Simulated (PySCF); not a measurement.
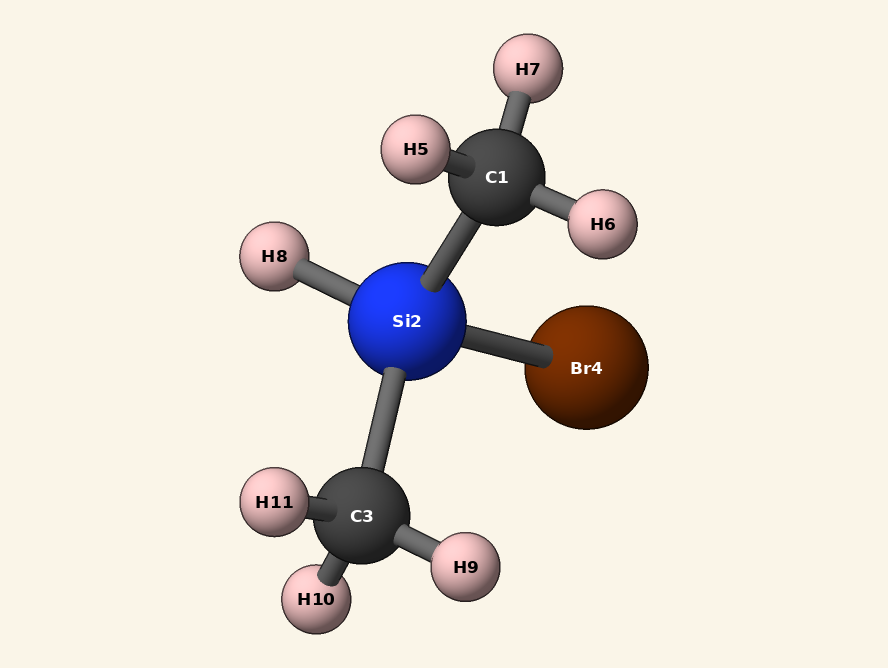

The questions are on isotropic NMR shieldings of the H atoms. The computed structure is the end point of a GFN2-xTB optimisation. No frequency run is at hand to confirm it as a minimum. Method: GIAO PBE0/pcSseg-1 NMR shielding, non-relativistic, gas phase (PySCF 2.14.0).

Give the isotropic NMR shieldings of the H atoms atom by atom.

```json
{"atom": "H5", "σ (ppm)": "31.46"}
{"atom": "H6", "σ (ppm)": "31.10"}
{"atom": "H7", "σ (ppm)": "31.01"}
{"atom": "H8", "σ (ppm)": "26.22"}
{"atom": "H9", "σ (ppm)": "31.10"}
{"atom": "H10", "σ (ppm)": "31.01"}
{"atom": "H11", "σ (ppm)": "31.46"}
```

The geometry is semi-empirical. Around Br, Si such bond lengths and angles can be off by a tenth of an ångström or more and by several degrees, and values that hang on the shape move with them.

Run time: the PBE0/pcSseg-1 NMR shielding run behind this (11 atoms in its input) took 15 s of wall time on one thread of Arm Neoverse V2, with a peak memory of 0.7 GiB. The host was shared with other jobs, which can slow a run.
